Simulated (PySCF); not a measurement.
# C$_{6}$H$_{7}$Br$_{3}$Ti (Ti(C5H4Me)Br3): what the fields show

Input

```
{"job": {"kind": "uv", "xc": "PBE0", "basis": "def2-SVPD", "ip": false, "nstates": 15}, "charge": 0, "multiplicity": 1}
Ti    -0.267016    -0.491227    -1.329962
C      0.334889     0.537743     0.675354
C      1.185450     1.762584     0.651909
C     -1.084834     0.493608     0.619605
C     -1.494624    -0.858131     0.605686
C     -0.331356    -1.667053     0.678683
C      0.789177    -0.810015     0.727374
H      2.157701     1.556048     0.184054
H      1.365848     2.124289     1.676983
H      0.697044     2.569104     0.087072
H     -1.740560     1.358495     0.544877
H     -2.517030    -1.218347     0.501632
H     -0.307684    -2.754825     0.647414
H      1.831503    -1.122958     0.747229
Br     1.930986    -0.493721    -2.207037
Br    -1.281761     1.358291    -2.392669
Br    -1.296282    -2.344485    -2.357942
```

Run with:

```sh
OMP_NUM_THREADS=2 python probes_run.py task.json out
```

Geometry: PBE0-D3(BJ)/def2-SVP.

The calculation used PBE0/def2-SVPD, SCF density, gas phase in PySCF 2.14.0.

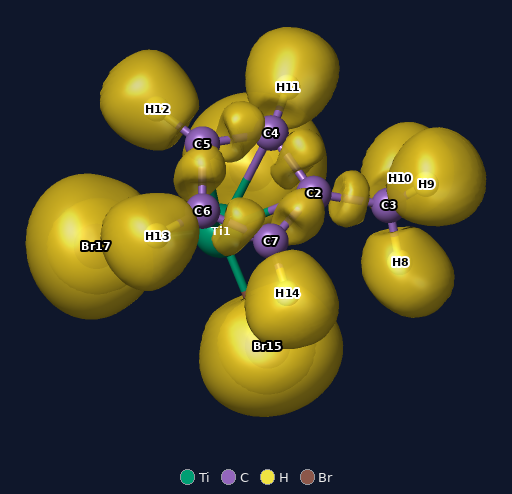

Figure 1. Isosurface of the ELF at 0.75 (yellow), seen at a tilt. Core shells and regions of very low density are left out.

Q: Identify the bonds, lone pairs and shells in this picture.

A: The surface consists of six regions between bonded C–C atoms (shared pairs), seven regions around hydrogen nuclei and three regions wrapped around Br (the valence shell of each). Profiles from the grid: C–C (1.41 Å): the ELF peaks at about 0.95 between the atoms: a covalent bond. C–Ti (2.32 Å): the ELF peaks at about 0.70 in the valence shell of C, 0.8 Å from its nucleus, and is about 0.20 at the midpoint.

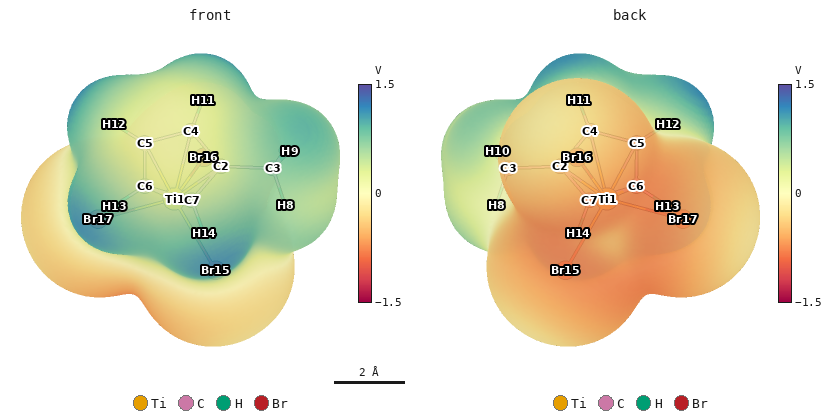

Figure 2. The molecular electrostatic potential painted on the density surface at 0.001 e/bohr³, seen from the front and from behind; the colour scale runs from red (negative) to blue (positive).

Q: Which sites attract a positive test charge, and which a negative one?

A: A positive charge is drawn to the negative regions and a negative charge to the positive ones. The most negative region (about −0.8 V, or −18 kcal/mol for a unit charge) lies over Br15, Br16 and Br17, the most positive (about +1.1 V, or +25 kcal/mol for a unit charge) over H11, H12, H13 and H14.

Q: What dipole moment does the calculation give?

A: Its dipole moment is 4.71 D.

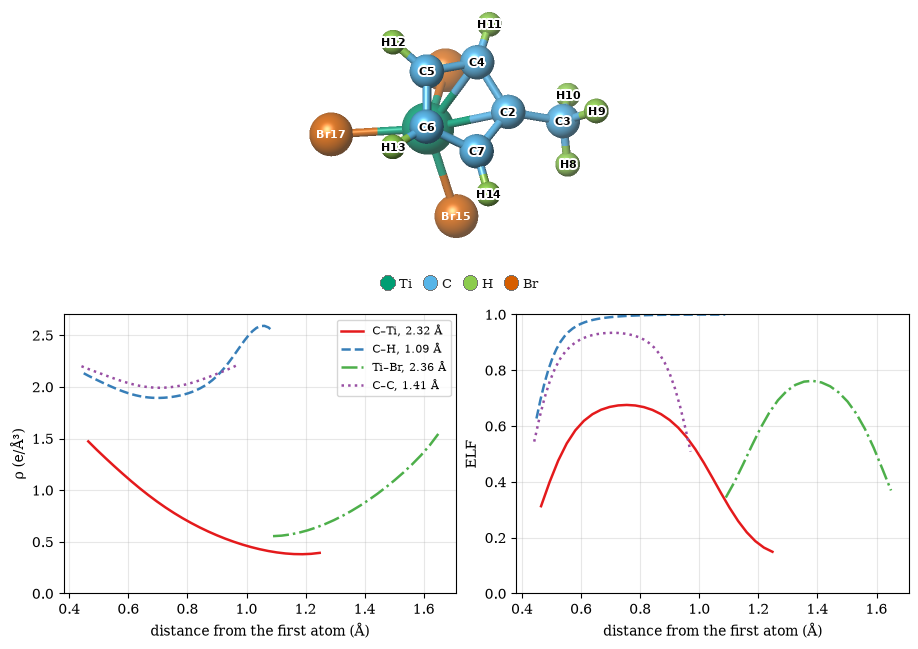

Figure 3. Total electron density and ELF along straight lines between neighbouring atoms. The curves leave out the atomic cores. The structure is drawn too.

Q: What can be read from the curves?

A: C–Ti (2.32 Å): ρ is about 0.38 e/Å³ halfway; the ELF peaks at about 0.70 in the valence shell of C, 0.8 Å from its nucleus, and is about 0.20 at the midpoint.
C–H (1.09 Å): the density is about 2 e/Å³ at the midpoint; the ELF climbs to about 1 towards the hydrogen, as it does in any bond to H: an ordinary covalent bond to hydrogen.
Ti–Br (2.36 Å): ρ at the midpoint is about 0.59 e/Å³; the ELF peaks at about 0.75 in the valence shell of Br, 1.0 Å from its nucleus, and is about 0.55 at the midpoint.
C–C (1.41 Å): the density is about 2 e/Å³ at the midpoint; the ELF peaks at about 0.95 between the atoms; a covalent bond.

Time and hardware: the TDDFT PBE0/def2-SVPD run behind this (17 atoms in its input) took 2.1 min on 2 threads of Intel Xeon at 2.6 GHz, with a peak memory of 2.4 GiB. The host was shared with other jobs, which can slow a run.
